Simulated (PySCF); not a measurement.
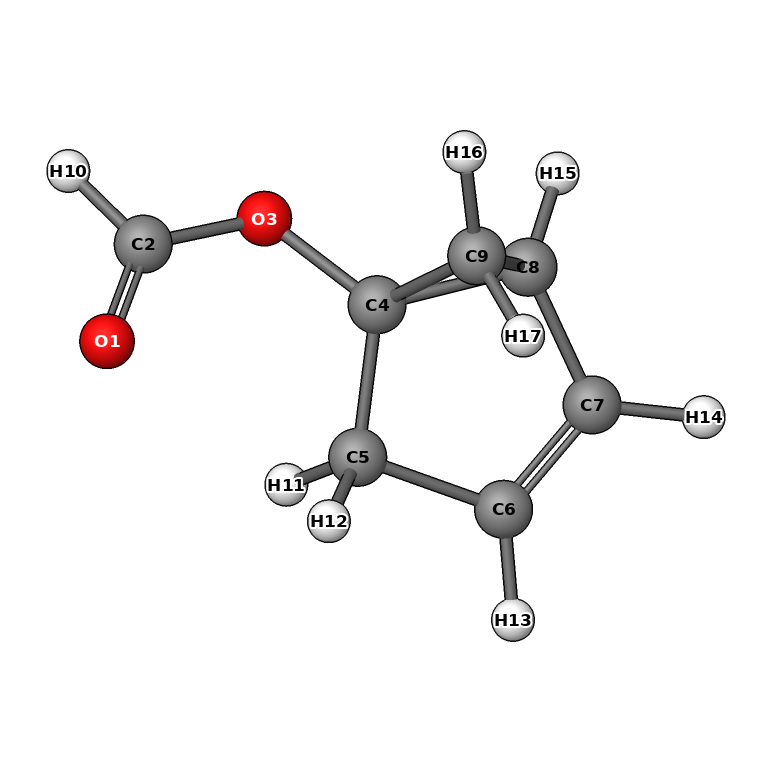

The questions are on isotropic NMR shieldings of the C atoms. Geometry: a frame of a GFN2-xTB molecular-dynamics simulation, not a minimum. Properties computed with GIAO PBE0/pcSseg-1 NMR shielding, non-relativistic, gas phase (PySCF 2.14.0).

Q: Which C atom is the most shielded (lowest chemical shift)?

A: C9 (159.1 ppm).

Q: Which C atom is the least shielded (highest chemical shift)?

A: C2 (16.4 ppm).

Q: How wide is the range of C shifts?

A: 142.7 ppm.

Give the isotropic NMR shieldings of the C atoms atom by atom.

```tsv
atom	σ (ppm)
C2	16.4
C4	125.2
C5	140.2
C6	45.5
C7	52.0
C8	148.7
C9	159.1
```

Cost: the PBE0/pcSseg-1 NMR shielding run behind this (17 atoms in its input) took 76 s (wall time) on one thread (processor not recorded).
